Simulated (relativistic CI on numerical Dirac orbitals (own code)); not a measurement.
**N²⁺: one ion under different settings**

Aim: see what numerical and physical settings do to the SCF, the total energy and the lowest levels of N²⁺.

Program: relativistic CI on numerical Dirac orbitals (own code) version 3. Level of theory: Dirac-Coulomb-Breit CI, KLI orbitals optimised for each configuration, model QED (radiative potential, 1s self-energy scaled to tabulated hydrogen-like ionisation energies), numerical settings as typed. These are calculated values, not measurements, unless marked.

**1. What is computed**

* ion: N²⁺ (N III)
* nuclear charge: 7
* electrons: 5
* isotope: A = 14

**2. The usual input**

Input settings:

```ini
atom N  Z=7  charge=2  electrons=5
nucleus A=14  rms_radius_fm=2.5582
hamiltonian dirac-coulomb  breit=on  qed=on  c_scale=1
orbitals kli  potential=per-configuration
slater_scale 1
correlation none
mixing on
grid step=0.0125 r_max=24.9
scf mixing=0.4 start=green max_iterations=150 tolerance=2e-08 node_fill=0.05
configurations
  [He] 2s2 2p
end
```

On the command line:

```console
$ python run_levels.py task.json out
```

One command runs all members of the session, one after another, from task.json.

The program writes no log. Results of the run, from its result record (rounded, main fields):

```text
{
  "status": "converged",
  "levels [i, E_cm, J2, conf, term, w_term, w_jj]": [
    [0, 0, 1, "2p", "2P*", 1, 1],
    [1, 176.56794, 3, "2p", "2P*", 1, 1]
  ],
  "total_energy [Ha]": -52.838927282,
  "n_levels_all": 2,
  "overlap": 5.23607e-14,
  "scf_iterations": [10],
  "orbital_energies [Ha]": {"1s": -16.1236, "2s": -2.17797, "2p1/2": -1.74793, "2p3/2": -1.74682},
  "configurations [conf, odd, states, E_av_Ha, breit_Ha, qed_Ha]": [
    ["2p", 1, 6, -52.8459527, 0.004583, 0.002979]
  ],
  "scf_steps of the first configuration [iteration, E_Ha, residual, outer_eigenvalue_Ha]": [
    [1, -52.51384438, 0.601, -2.259],
    [2, -52.75818147, 0.317, -1.982],
    [3, -52.84442864, 0.0437, -1.773],
    [4, -52.84589814, 0.00488, -1.749],
    [5, -52.84595265, 0.000144, -1.747],
    [6, -52.84595335, 9.67e-05, -1.747],
    [7, -52.84595269, 1.98e-06, -1.747],
    [8, -52.84595269, 3.38e-08, -1.747],
    [9, -52.8459527, 3.02e-08, -1.747],
    [10, -52.8459527, 2.43e-10, -1.747]
  ]
}
```

Run time: 0.038 s. Hardware: 1 thread of Neoverse-V1, shared host.

**3. Potential mixing 0.9**

Changes to the settings of step 2:

```diff
@@ -8,3 +8,3 @@
 grid step=0.0125 r_max=24.9
-scf mixing=0.4 start=green max_iterations=150 tolerance=2e-08 node_fill=0.05
+scf mixing=0.9 start=green max_iterations=150 tolerance=2e-08 node_fill=0.05
 configurations
```

Result record:

```text
{
  "status": "converged",
  "levels [i, E_cm, J2, conf, term, w_term]": [
    [0, 0, 1, "2p", "2P*", 1],
    [1, 176.56794, 3, "2p", "2P*", 1]
  ],
  "total_energy [Ha]": -52.838927282,
  "n_levels_all": 2,
  "overlap": 5.14339e-14,
  "scf_iterations": [7],
  "orbital_energies [Ha]": {"1s": -16.1236, "2s": -2.17797, "2p1/2": -1.74793, "2p3/2": -1.74682},
  "configurations [conf, odd, states, E_av_Ha, breit_Ha, qed_Ha]": [
    ["2p", 1, 6, -52.8459527, 0.004583, 0.002979]
  ],
  "scf_steps of the first configuration [iteration, E_Ha, residual, outer_eigenvalue_Ha]": [
    [1, -52.51384438, 0.601, -2.259],
    [2, -52.84183604, 0.0597, -1.71],
    [3, -52.84589843, 0.00436, -1.746],
    [4, -52.84595315, 0.000115, -1.747],
    [5, -52.84595269, 6.74e-07, -1.747],
    [6, -52.8459527, 1.12e-07, -1.747],
    [7, -52.8459527, 1.31e-09, -1.747]
  ]
}
```

Run time: 0.036 s. Hardware: 1 thread of Neoverse-V1, shared host.

**4. End of the grid 74.7, start potential previous**

Changes to the settings of step 3:

```diff
@@ -7,4 +7,4 @@
 mixing on
-grid step=0.0125 r_max=24.9
-scf mixing=0.9 start=green max_iterations=150 tolerance=2e-08 node_fill=0.05
+grid step=0.0125 r_max=74.7
+scf mixing=0.4 start=previous max_iterations=150 tolerance=2e-08 node_fill=0.05
 configurations
```

Result record:

```text
{
  "status": "converged",
  "levels [i, E_cm, J2, conf, term, w_term]": [
    [0, 0, 1, "2p", "2P*", 1],
    [1, 176.56794, 3, "2p", "2P*", 1]
  ],
  "total_energy [Ha]": -52.838927282,
  "n_levels_all": 2,
  "overlap": 5.01829e-14,
  "scf_iterations": [9],
  "orbital_energies [Ha]": {"1s": -16.1236, "2s": -2.17797, "2p1/2": -1.74793, "2p3/2": -1.74682},
  "configurations [conf, odd, states, E_av_Ha, breit_Ha, qed_Ha]": [
    ["2p", 1, 6, -52.8459527, 0.004583, 0.002979]
  ],
  "scf_steps of the first configuration [iteration, E_Ha, residual, outer_eigenvalue_Ha]": [
    [1, -52.21125988, 1.1, -1.153],
    [2, -52.67062526, 0.54, -1.395],
    [3, -52.8458171, 0.0115, -1.739],
    [4, -52.84585034, 0.00994, -1.74],
    [5, -52.84595013, 0.000291, -1.746],
    [6, -52.8459522, 9.4e-05, -1.747],
    [7, -52.84595271, 1.57e-06, -1.747],
    [8, -52.8459527, 3.69e-07, -1.747],
    [9, -52.8459527, 4.64e-09, -1.747]
  ]
}
```

Wall time 0.039 s (1 thread of Neoverse-V1, shared host).

**5. QED terms off**

Input settings:

```ini
atom N  Z=7  charge=2  electrons=5
nucleus A=14  rms_radius_fm=2.5582
hamiltonian dirac-coulomb  breit=on  qed=off  c_scale=1
orbitals kli  potential=per-configuration
slater_scale 1
correlation none
mixing on
grid step=0.0125 r_max=24.9
scf mixing=0.4 start=green max_iterations=150 tolerance=2e-08 node_fill=0.05
configurations
  [He] 2s2 2p
end
```

Result record:

```text
{
  "status": "converged",
  "levels [i, E_cm, J2, conf, term, w_term]": [
    [0, 0, 1, "2p", "2P*", 1],
    [1, 175.89533, 3, "2p", "2P*", 1]
  ],
  "total_energy [Ha]": -52.841903865,
  "n_levels_all": 2,
  "overlap": 5.23607e-14,
  "scf_iterations": [10],
  "orbital_energies [Ha]": {"1s": -16.1236, "2s": -2.17797, "2p1/2": -1.74793, "2p3/2": -1.74682},
  "configurations [conf, odd, states, E_av_Ha, breit_Ha, qed_Ha]": [
    ["2p", 1, 6, -52.8459527, 0.004583, 0]
  ],
  "scf_steps of the first configuration [iteration, E_Ha, residual, outer_eigenvalue_Ha]": [
    [1, -52.51384438, 0.601, -2.259],
    [2, -52.75818147, 0.317, -1.982],
    [3, -52.84442864, 0.0437, -1.773],
    [4, -52.84589814, 0.00488, -1.749],
    [5, -52.84595265, 0.000144, -1.747],
    [6, -52.84595335, 9.67e-05, -1.747],
    [7, -52.84595269, 1.98e-06, -1.747],
    [8, -52.84595269, 3.38e-08, -1.747],
    [9, -52.8459527, 3.02e-08, -1.747],
    [10, -52.8459527, 2.43e-10, -1.747]
  ]
}
```

It took 0.014 s on 1 thread of Neoverse-V1, shared host.

**6. Node fill 5**

Input settings:

```ini
atom N  Z=7  charge=2  electrons=5
nucleus A=14  rms_radius_fm=2.5582
hamiltonian dirac-coulomb  breit=on  qed=on  c_scale=1
orbitals kli  potential=per-configuration
slater_scale 1
correlation none
mixing on
grid step=0.0125 r_max=24.9
scf mixing=0.4 start=green max_iterations=58 tolerance=2e-08 node_fill=5
configurations
  [He] 2s2 2p
end
```

Result record:

```text
{
  "status": "converged",
  "levels [i, E_cm, J2, conf, term, w_term]": [
    [0, 0, 1, "2p", "2P*", 1],
    [1, 194.4613, 3, "2p", "2P*", 1]
  ],
  "total_energy [Ha]": -52.813963529,
  "n_levels_all": 2,
  "overlap": 5.19046e-15,
  "scf_iterations": [10],
  "orbital_energies [Ha]": {"1s": -15.4125, "2s": -2.07667, "2p1/2": -1.62059, "2p3/2": -1.61973},
  "configurations [conf, odd, states, E_av_Ha, breit_Ha, qed_Ha]": [
    ["2p", 1, 6, -52.82074294, 0.004435, 0.002935]
  ],
  "scf_steps of the first configuration [iteration, E_Ha, residual, outer_eigenvalue_Ha]": [
    [1, -52.51384438, 0.768, -2.259],
    [2, -52.79655992, 0.407, -1.918],
    [3, -52.8402952, 0.0917, -1.689],
    [4, -52.82254758, 0.00532, -1.629],
    [5, -52.82072268, 0.000459, -1.621],
    [6, -52.82072049, 0.000147, -1.62],
    [7, -52.82074198, 4.85e-06, -1.62],
    [8, -52.82074238, 2.19e-06, -1.62],
    [9, -52.82074293, 1.11e-07, -1.62],
    [10, -52.82074294, 4.45e-09, -1.62]
  ]
}
```

Run time: 0.038 s. Hardware: 1 thread of Neoverse-V1, shared host.

This setting is unsound; the numbers are not properties of the ion.

**7. The runs side by side**

| setting | total energy less usual (Ha) | largest shift of a level among the lowest eight of both runs, same label and place (cm⁻¹) | SCF iterations | time | lowest level | kind of change |
| --- | --- | --- | --- | --- | --- | --- |
| usual | 0 | 0 | 10 | 0.038 s | 2p 2P°1/2 | - |
| potential mixing 0.9 | 0 | 0 | 7 | 0.036 s | 2p 2P°1/2 | numerical |
| end of the grid 74.7, start potential previous | 0 | 0 | 9 | 0.039 s | 2p 2P°1/2 | numerical |
| QED terms off | -0.00298 | 0.673 | 10 | 0.014 s | 2p 2P°1/2 | model term |
| node fill 5 | 0.025 | 17.9 | 10 | 0.038 s | 2p 2P°1/2 | unsound |

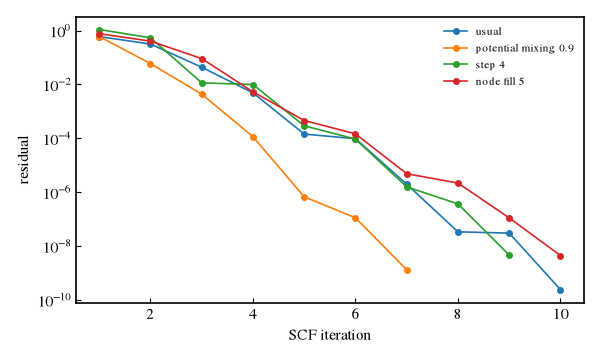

Residual of the first configuration's SCF.

**8. Results**

| quantity | value |
| --- | --- |
| lowest level, usual settings | 2p 2P°1/2 |
| total energy | -52.8389 Ha |
| first excitation | 176.6 cm⁻¹ |

**Reading.** Among the runs whose levels can be followed, they move most under «node fill 5» (unsound), by up to 17.9 cm⁻¹. No visible change in the result comes from «potential mixing 0.9» or «end of the grid 74.7, start potential previous». Only the listed configurations are in the model. Near neutrality, missing correlation can shift configurations against each other by thousands of cm⁻¹.
